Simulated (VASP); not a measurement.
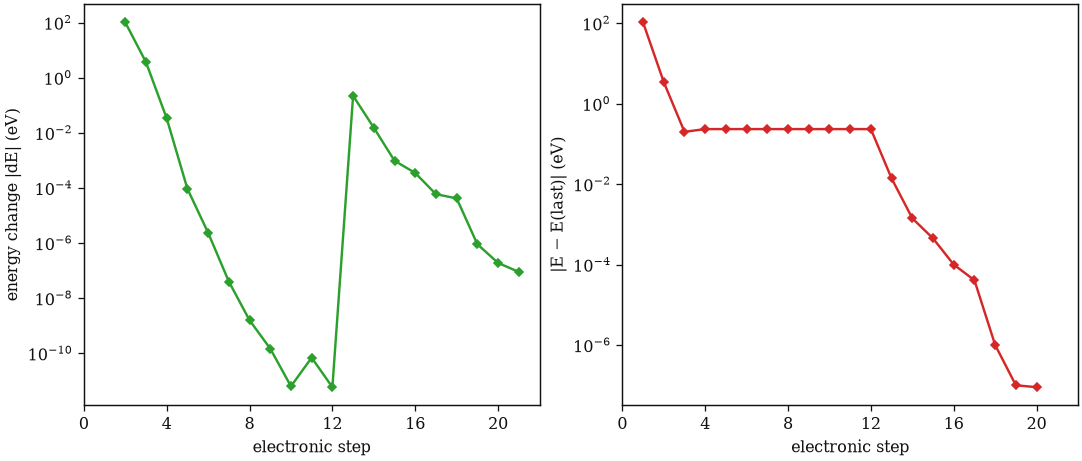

The plot shows the electronic steps of a calculation: energy change |dE|, distance of the free energy from its last value.

CdTe (2 atoms in the cell), run with VASP.

INCAR
```
ENCUT = 520.000000
SIGMA = 0.020000
EDIFF = 1.00e-07
GGA = PE
PREC = Accurate
IBRION = -1
ISIF = 2
ISMEAR = -1
NBANDS = 16
NSW = 0
LASPH = .TRUE.
LCHARG = .FALSE.
LWAVE = .FALSE.
LREAL = .FALSE.
NELMDL = -12
NELM = 79
```

KPOINTS
```
KPOINTS created by Atomic Simulation Environment
0
Gamma
6 6 6
0 0 0
```

POSCAR
```
Cd Te
 1.0000000000000000
     0.0000000000000000    3.2799551162000000    3.3127546673000001
     3.2799551162000000    0.0000000000000000    3.3127546673000001
     3.2799551162000000    3.2799551162000000    0.0000000000000000
 Cd  Te
   1   1
Cartesian
  0.0000000000000000  0.0000000000000000  0.0000000000000000
  1.6399775581000000  1.6399775581000000  1.6563773336500001
```

Q: Was self-consistency reached?

A: Converged, in 21 steps. The energy change falls unevenly and jumps up by a factor of two or more twice on the way down, most sharply at step 13 (by about 11 orders of magnitude). The jump at step 13 comes where the charge density, held fixed for the first 12 steps, starts to be updated.

Run time: the VASP run behind this (2 atoms in its input) took 43 s on one MPI rank of Intel Xeon Platinum 8488C. The command was `mpirun -np 1 vasp_std`. The host was shared, so the time is rough.
